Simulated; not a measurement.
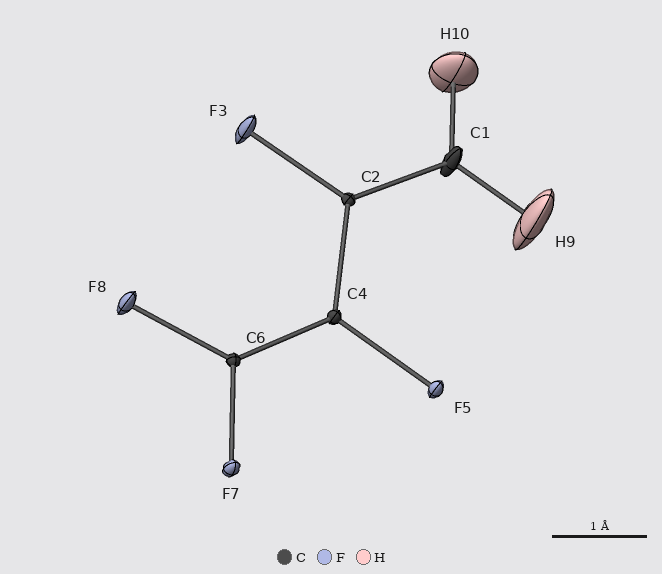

Displacement ellipsoids at the 50 % level, from the internal vibrations of the free molecule (harmonic, no overall translation or rotation; no half-axis is drawn under 0.075 Å). Vibrations computed with RKS PBE0-D4/def2-TZVP. Temperature: 298 K.

**Which atom moves most?**

H9, with U_eq = 0.0599 Å².

**Does H9 move more along its bond or across it?**

Across it: the root-mean-square amplitude is 0.088 Å along the bond and up to 0.383 Å across, since bending and torsion are softer than stretching.

Give the displacement parameters, one line for each set of equivalent atoms.

```
atom  U_eq (Å²)   rms amplitudes (Å)
  C1     0.0153  0.041, 0.062, 0.201
  C2     0.0018  0.037, 0.039, 0.050
  F3     0.0138  0.033, 0.072, 0.187
  C4     0.0030  0.033, 0.046, 0.076
  F5     0.0052  0.045, 0.054, 0.104
  C6     0.0020  0.035, 0.039, 0.058
  F7     0.0044  0.038, 0.057, 0.093
  F8     0.0094  0.032, 0.070, 0.149
  H9     0.0599  0.084, 0.162, 0.383
 H10     0.0340  0.087, 0.160, 0.262
```

Run time: a run of the PBE0-D4/def2-TZVP vibrational analysis behind this (10 atoms in its input) took 2.2 min of wall time on 8 threads of Arm Neoverse V1. Command: `dft run in.yaml --threads 8 --pin off --events-out ev --progress --plain --max-ram 18278MiB`. The host was shared with other jobs. The program was a development build.
